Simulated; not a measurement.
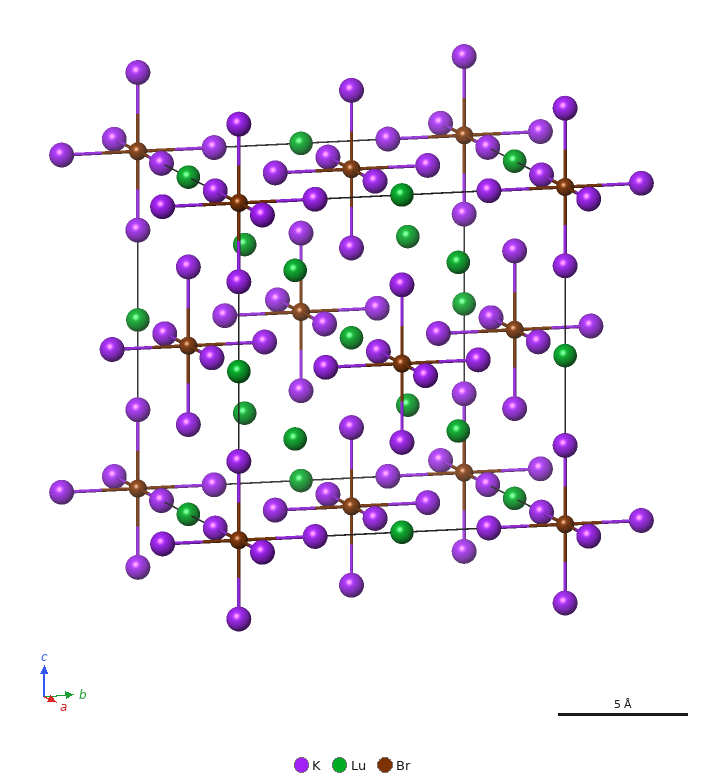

**Figure 1.** The input geometry (ball-and-stick view of the cell 4 times as large as that of the calculation, set on its symmetry axes, seen slightly off an axis). An atom can appear more than once, as a periodic image.

**Run report: K₆Lu₃Br, band-structure calculation (part 1 of 2)**

K₆Lu₃Br (Fm-3m, 10 atoms in the cell), computed with DFT PBE, scalar-relativistic, plane waves, PAW, no spin polarisation.

The structure was made by a generator, so it may or may not be a known phase.

**Input file**
```yaml
crystal:
  lattice:
    - [0.0, 6.6610807376, 6.6610807376]
    - [6.6610807376, 0.0, 6.6610807376]
    - [6.6610807376, 6.6610807376, 0.0]
  atoms:
    - { symbol: K, position: [0.766310561, 0.233689439, 0.233689439] }
    - { symbol: K, position: [0.233689439, 0.766310561, 0.233689439] }
    - { symbol: K, position: [0.233689439, 0.766310561, 0.766310561] }
    - { symbol: K, position: [0.766310561, 0.233689439, 0.766310561] }
    - { symbol: K, position: [0.233689439, 0.233689439, 0.766310561] }
    - { symbol: K, position: [0.766310561, 0.766310561, 0.233689439] }
    - { symbol: Lu, position: [0.5, 0.5, 0.5] }
    - { symbol: Lu, position: [0.25, 0.25, 0.25] }
    - { symbol: Lu, position: [0.75, 0.75, 0.75] }
    - { symbol: Br, position: [0.0, 0.0, 0.0] }
basis:
  ecutwfc: 420
kpoints:
  mp_grid: { grid: [6, 6, 6] }
  band_path:
    path:
      - [[0.0, 0.0, 0.0], [0.5, 0.0, 0.5], [0.625, 0.25, 0.625]]
      - [[0.375, 0.375, 0.75], [0.0, 0.0, 0.0], [0.5, 0.5, 0.5], [0.5, 0.25, 0.75], [0.5, 0.0, 0.5]]
    npoints: 14
hamiltonian:
  xc: pbe
scf:
  occupations: { method: gaussian, width: 0.1 }
  n_extra_bands: 25
output:
  forces: true
  stress: true
  eigenvalues: true
  populations: true
  dos: { projected: true, de: 0.02, nscf_kmesh: { grid: [8, 8, 8] } }
  bader: true
  write_density: true
  write_potential: true
  elf: true
  volumetric_format: npy
```

Command:
```bash
dft run input.yaml --threads 1 --pin off --max-ram 2560MiB --backend cpu --events-out ev --progress --plain --runs-dir out
```

**Output**
```
Lu: projections on atomic orbitals take those of the free atom [Kr 4d10] 4f14 5s2 5p6 5d1 6s2, of charge +0.00 (hamiltonian.pseudopotentials.projection_atoms); the dataset's partial waves leave at most 5.1e-5 of an orbital's norm unspanned inside its sphere
scf.n_extra_bands = 25 over 68 filled bands (N_el = 136.0): the run solves 93 bands
Engine: dft, aarch64-unknown-linux-gnu
Pseudopotentials: kind: paw
Pseudopotential: K, paw, valence charge 9, recommended cutoff 420 eV (normal), K.paw
Pseudopotential: Lu, paw, valence charge 25, recommended cutoff 420 eV (normal), Lu.paw
Pseudopotential: Br, paw, valence charge 7, recommended cutoff 420 eV (normal), Br.paw
Functional definition: PBE
  parameter kappa = 0.804
  parameter beta = 0.06672455060314922
  exchange = pbe_x(kappa = kappa, mu = beta*pi^2/3)
  correlation = pbe_c(beta = beta)
Crystal: 10 atoms, lattice volume = 591.104 Å³
Basis set: ecut = 420 eV, 11575 PW (Γ), exchange–correlation on 128×128×128 points (8 copies of the dense FFT grid, shifted against one another)
Bands: 93, of which v1, the nominal top of the filled ones, is band 68 counted from 1 (67 counted from 0)
Symmetry: 48 space group operations
Space group: Fm-3m (ITA 225), of the structure as read, at distance tolerance 8.4e-5 Å
k-points: 16 of 216
Non-local potential: K, projectors of the file, l = 0: 3, l = 1: 2, l = 2: 2
Non-local potential: Lu, projectors of the file, l = 0: 3, l = 1: 2, l = 2: 2, l = 3: 3
Non-local potential: Br, projectors of the file, l = 0: 2, l = 1: 2, l = 2: 2
PAW form: soft (Blöchl's): semilocal exchange-correlation on the pseudo side does not see the compensation charge
PAW one-centre angular grid: K, 110 points (default); XC on 64 Gauss nodes
PAW one-centre angular grid: Lu, 590 points (default); XC on 64 Gauss nodes
PAW one-centre angular grid: Br, 110 points (default); XC on 64 Gauss nodes
Initial density: superposition of atomic densities (neutral atoms: chi_scale 0, normalization atom), corrected by the library's trained network
Initial wavefunctions: pseudopotential atomic-orbital guess
Functional: x = pbe(κ = 0.804, μ = 0.2195149727645171), c = pbe(β = 0.06672455060314922)
SCF iter   1: F=—  HF=-56201.401586 eV  |F-HF|=—  |Δ(HF+E_count)|=         —  Δρ=2.68e-3  dr2=1.34e-1  ethr=1.77e-3  ⟨swp⟩=7.7  Hψ=5929  notcnv=0
preconditioner: auto → Kerker (q_TF=auto, 2.136 Å⁻¹)  [metal: Δε(μ)=0.031 eV  Ē_g=7.163 eV  σ=0.100 eV  W_gap=0.17  n_scr=112 (ndim 8)  ℏωp=12.0 eV  f_vac=0.000  D(μ)=19.83/eV (n_scr^D=168)]
SCF iter   2: F=—  HF=-56201.398337 eV  |F-HF|=—  |Δ(HF+E_count)|=   3.25e-3  Δρ=1.84e-3  dr2=7.59e-2  ethr=9.82e-5  ⟨swp⟩=1.2  Hψ=1715  notcnv=0
SCF iter   3: F=—  HF=-56201.400787 eV  |F-HF|=—  |Δ(HF+E_count)|=   2.45e-3  Δρ=1.14e-3  dr2=1.15e-2  ethr=5.58e-5  ⟨swp⟩=2.0  Hψ=1847  notcnv=0
SCF iter   4: F=—  HF=-56201.391109 eV  |F-HF|=—  |Δ(HF+E_count)|=   9.68e-3  Δρ=6.25e-4  dr2=8.50e-3  ethr=8.49e-6  ⟨swp⟩=2.5  Hψ=2705  notcnv=0  defer=3
SCF iter   5: F=—  HF=-56201.390620 eV  |F-HF|=—  |Δ(HF+E_count)|=   4.89e-4  Δρ=2.57e-4  dr2=2.03e-3  ethr=6.25e-6  ⟨swp⟩=2.0  Hψ=1429  notcnv=0  defer=3
SCF iter   6: F=—  HF=-56201.390509 eV  |F-HF|=—  |Δ(HF+E_count)|=   1.11e-4  Δρ=1.27e-4  dr2=5.75e-4  ethr=1.50e-6  ⟨swp⟩=2.0  Hψ=1469  notcnv=0  defer=3
SCF iter   7: F=—  HF=-56201.390613 eV  |F-HF|=—  |Δ(HF+E_count)|=   1.04e-4  Δρ=9.11e-5  dr2=2.24e-4  ethr=4.23e-7  ⟨swp⟩=2.0  Hψ=2402  notcnv=0  defer=3
SCF iter   8: F=—  HF=-56201.390530 eV  |F-HF|=—  |Δ(HF+E_count)|=   8.33e-5  Δρ=7.43e-5  dr2=1.89e-4  ethr=1.65e-7  ⟨swp⟩=2.0  Hψ=2276  notcnv=0  defer=3
SCF iter   9: F=—  HF=-56201.390521 eV  |F-HF|=—  |Δ(HF+E_count)|=   8.84e-6  Δρ=2.82e-5  dr2=1.76e-5  ethr=1.39e-7  ⟨swp⟩=2.0  Hψ=1872  notcnv=0  defer=3
SCF iter  10: F=—  HF=-56201.390998 eV  |F-HF|=—  |Δ(HF+E_count)|=   4.77e-4  Δρ=1.23e-5  dr2=2.24e-6  ethr=1.29e-8  ⟨swp⟩=2.9  Hψ=2314  notcnv=0  defer=3
SCF iter  11: F=—  HF=-56201.390998 eV  |F-HF|=—  |Δ(HF+E_count)|=   2.20e-7  Δρ=3.81e-6  dr2=2.40e-7  ethr=1.65e-9  ⟨swp⟩=2.0  Hψ=2409  notcnv=0  defer=3
SCF iter  12: F=-56201.390998 eV  HF=-56201.390998 eV  |F-HF|=4.33e-8  |Δ(HF+E_count)|=   2.36e-9  Δρ=1.30e-6  dr2=2.67e-8  ethr=7.35e-11  ⟨swp⟩=16.6  Hψ=12612  notcnv=0
SCF 1 converged in 12 iterations: F = -56201.390998 eV  dr2 = 2.67e-8
  greatest PAW one-centre occupation: 0.998 electrons in one spin orbital (limit 2), on the Lu atom at site 6 (counted from 0), in its partial waves of l = 0
```

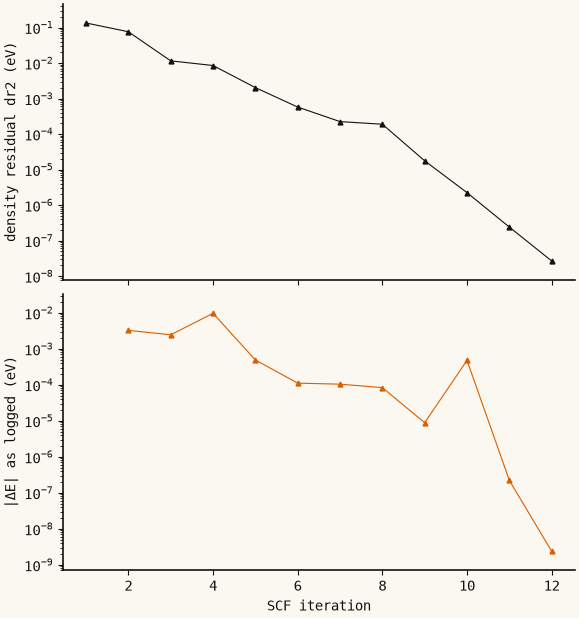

**Figure 2.** Convergence of the self-consistent field: density residual dr2 and size of the energy change against the SCF iteration. The residual falls at every step.

```
NSCF: frozen V_eff on 86 k-points
NSCF: frozen V_eff on 29 k-points
SCF converged after 12 iterations
Free energy (F): -56201.390998 eV
Harris-Foulkes:  -56201.390998 eV  (|F-HF|=4.33e-8)
Internal energy: -56201.287841 eV  (E = F + TS)
E sigma→0 (E₀):  -56201.339419 eV
Entropy (-TS):   -0.103157 eV (-10.316 meV/atom)
Fermi energy:    3.437550 eV
--- Per-component energies (eV) ---
  E_band       = -1734.560075
  E_kinetic    = 2874.905418
  E_local      = -32383.138775  (includes V_loc(G=0)·N_el)
  E_nonlocal   = 1887.156049
  E_hartree    = 13426.079442
  E_xc         = -1708.092707
  E_vxc        = -1838.461259  (∫ρ·V_xc dr)
  E_paw        = -29061.771103  (= ΣΔE_a)
  E_vpaw       = 872.818901  (= ΣTr[D̂ρ^β])
  E_aug_tail   = 0.000089  (compensation charges beyond the density's cutoff)
  E_ewald      = -11236.426254
  E_smearing   = -0.103157  (= −TS)
  E_closure    = -0.000000  (closes the sum)
  Σ components = -56201.390998   (vs F -56201.390998, Δ=0.00e0)
--- Forces (eV/Å), atoms counted from 1 ---
  atom   1  K     -0.00093326    -0.00000000    -0.00000000
  atom   2  K     -0.00000000    -0.00093326     0.00000000
  atom   3  K      0.00093326    -0.00000000     0.00000000
  atom   4  K      0.00000000     0.00093326    -0.00000000
  atom   5  K      0.00000000     0.00000000    -0.00093326
  atom   6  K      0.00000000    -0.00000000     0.00093326
  atom   7  Lu     0.00000000    -0.00000000    -0.00000000
  atom   8  Lu     0.00000000     0.00000000     0.00000000
  atom   9  Lu    -0.00000000     0.00000000     0.00000000
  atom  10  Br    -0.00000000     0.00000000     0.00000000
  max |Σ_I F_I| component: 4.66e-18 eV/Å
--- Stress (GPa, compression-positive) ---
        0.008031       0.000000      -0.000000
        0.000000       0.008031      -0.000000
       -0.000000       0.000000       0.008031
  P = ⅓ Tr σ = 0.0080 GPa (0.080 kbar)
--- Band table (eV; the first three rows and the last of 16) ---
  k-point 0: bands = ["-55.6009", "-55.6009", "-55.0701", "-28.1959", "-28.1917", "-28.1917", "-28.1917", "-28.1893", "-28.1893", "-26.1643", "-26.1643", "-26.1643", "-26.1643", "-26.1643", "-26.1643", "-25.6897", "-25.6897", "-25.6897", "-13.3460", "-11.7713", "-11.7713", "-11.7713", "-11.7218", "-11.7218", "-11.6983", "-11.6983", "-11.6983", "-11.6681", "-11.6681", "-11.6681", "-11.6666", "-11.6666", "-11.6666", "-11.6488", "-11.6488", "-11.6488", "-11.5193", "-4.2533", "-4.2532", "-4.2516", "-4.2516", "-4.2516", "-4.2515", "-4.2515", "-4.2515", "-4.2500", "-4.2500", "-4.2500", "-4.2499", "-4.2499", "-4.2499", "-3.7510", "-3.7510", "-3.7510", "-3.7426", "-3.7426", "-3.7426", "-3.7321", "-1.4106", "-1.4106", "-1.4106", "0.2117", "1.4249", "1.6458", "3.2771", "3.2771", "3.2771", "3.3028", "3.3028", "3.3028", "3.3932", "3.3932", "3.9075", "3.9075", "3.9075", "4.1605", "4.1605", "4.2931", "4.2931", "4.3088", "4.3088", "4.3088", "4.6559", "4.6559", "4.6559", "5.5672", "5.5672", "5.5672", "5.5958", "6.5731", "6.5731", "7.0493", "7.0493"]
  k-point 1: bands = ["-55.6009", "-55.6009", "-55.0701", "-28.1958", "-28.1917", "-28.1916", "-28.1916", "-28.1894", "-28.1894", "-26.1643", "-26.1643", "-26.1643", "-26.1643", "-26.1643", "-26.1643", "-25.6897", "-25.6897", "-25.6897", "-13.3457", "-11.7745", "-11.7700", "-11.7700", "-11.7223", "-11.7223", "-11.6974", "-11.6971", "-11.6971", "-11.6692", "-11.6692", "-11.6690", "-11.6673", "-11.6664", "-11.6664", "-11.6499", "-11.6499", "-11.6496", "-11.5149", "-4.2533", "-4.2533", "-4.2516", "-4.2516", "-4.2516", "-4.2515", "-4.2515", "-4.2515", "-4.2500", "-4.2500", "-4.2500", "-4.2499", "-4.2499", "-4.2499", "-3.7510", "-3.7510", "-3.7510", "-3.7426", "-3.7426", "-3.7426", "-3.7321", "-1.4170", "-1.4102", "-1.4102", "0.2884", "1.3697", "1.5686", "3.2190", "3.2190", "3.2256", "3.3253", "3.3253", "3.4476", "3.4476", "3.4816", "3.8977", "3.8977", "3.9394", "4.1550", "4.1550", "4.1554", "4.2691", "4.2691", "4.3024", "4.3024", "4.7225", "4.7225", "4.7380", "5.1945", "5.5306", "5.5306", "6.0585", "6.6476", "6.6476", "7.0156", "7.0156"]
```

Run time: the PBE single point behind this (10 atoms in its input) took 11 min of wall time on one thread of Arm Neoverse N1, with a peak memory of 1.7 GiB. The host was shared, and the program was a development build.
